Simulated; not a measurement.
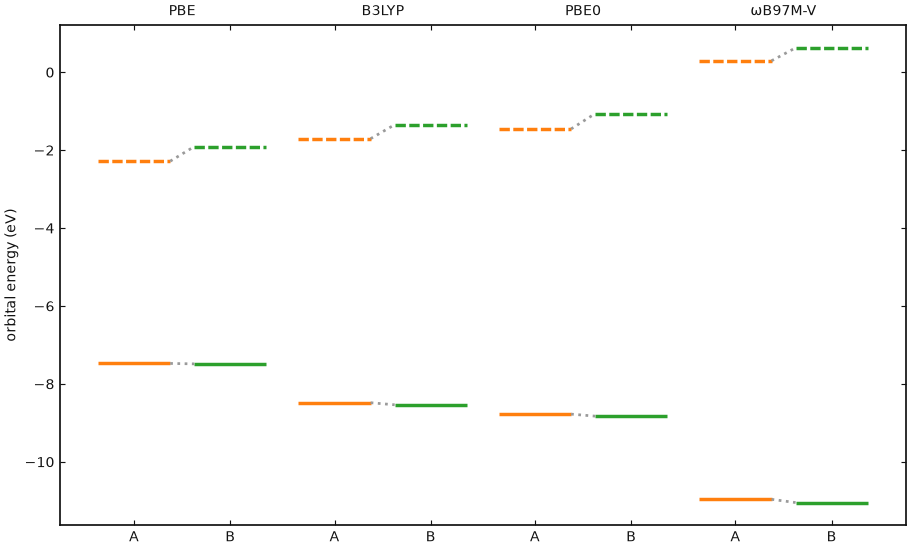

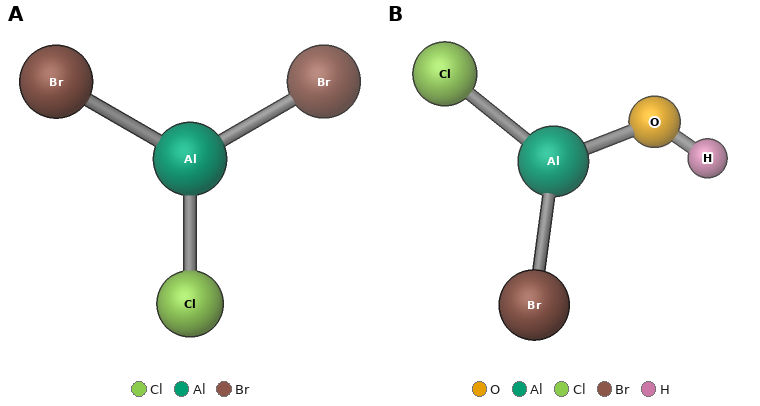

One change: A, AlBr₂Cl (SMILES [Cl][Al]([Br])[Br]), becomes B, AlHOBrCl (SMILES [OH][Al]([Cl])[Br]). Br on Al is replaced by OH. HOMO (solid) and LUMO (dashed) computed in def2-TZVPP at PBE0-D4/def2-TZVP geometries, both minima by their frequencies, gas phase. Empty levels above zero depend strongly on the basis.

### What does the change do to HOMO and LUMO?

PBE: the HOMO hardly moves, the LUMO rises by 0.37 eV, and the separation goes from 5.19 to 5.58 eV. B3LYP: the HOMO falls by 0.05 eV, the LUMO rises by 0.36 eV, and the separation goes from 6.78 to 7.19 eV. PBE0: the HOMO falls by 0.05 eV, the LUMO rises by 0.39 eV, and the separation goes from 7.32 to 7.77 eV. ωB97M-V: the HOMO falls by 0.08 eV, the LUMO rises by 0.33 eV, and the separation goes from 11.26 to 11.67 eV.

### Do the functionals agree on the effect?

They agree on the direction for both levels; the HOMO shift lies between −0.08 and −0.01 eV and the LUMO shift between 0.33 and 0.39 eV, while the separations themselves differ by up to 6.1 eV between functionals.
